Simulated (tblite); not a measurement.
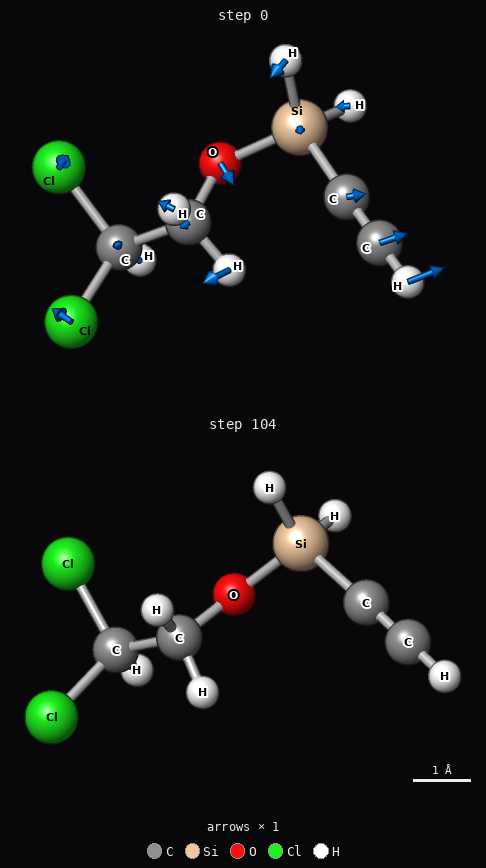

The structure of C$_{4}$H$_{6}$Cl$_{2}$OSi before (top) and after (bottom) a relaxation, at one scale. The blue arrows give the displacements, at their true length.

Style: ball-and-stick. Shown at a tilt.

These are results of GFN2-xTB geometry optimisation, gas phase in tblite 0.8.0, not measurements. 

### Summarise the run.

Over 104 geometry steps the energy falls by 10.9 kcal/mol. The atom that moves furthest after the best rigid fit is an H atom (0.71 Å). By element the largest moves are H 0.71 Å, C 0.54 Å, Cl 0.52 Å, O 0.50 Å, Si 0.16 Å. Among the contacts that change: O–Si 1.716 → 1.632 Å, C–Si 1.807 → 1.856 Å, C–C 1.239 → 1.203 Å, H–Si 1.480 → 1.453 Å. Among the angles between lasting bonds that change: Si–O–C 113.1° → 129.6°, H–Si–H 108.4° → 117.2°, O–Si–H 105.7° → 98.5°. Among other motions, groups turn about O–Si by about 35°.

Time and hardware: the GFN2-xTB geometry optimisation behind this (14 atoms in its input) took 1.6 s (wall time) on one thread of Arm Neoverse N1, with a peak memory of 0.18 GiB. The host was shared with other jobs, which can slow a run.
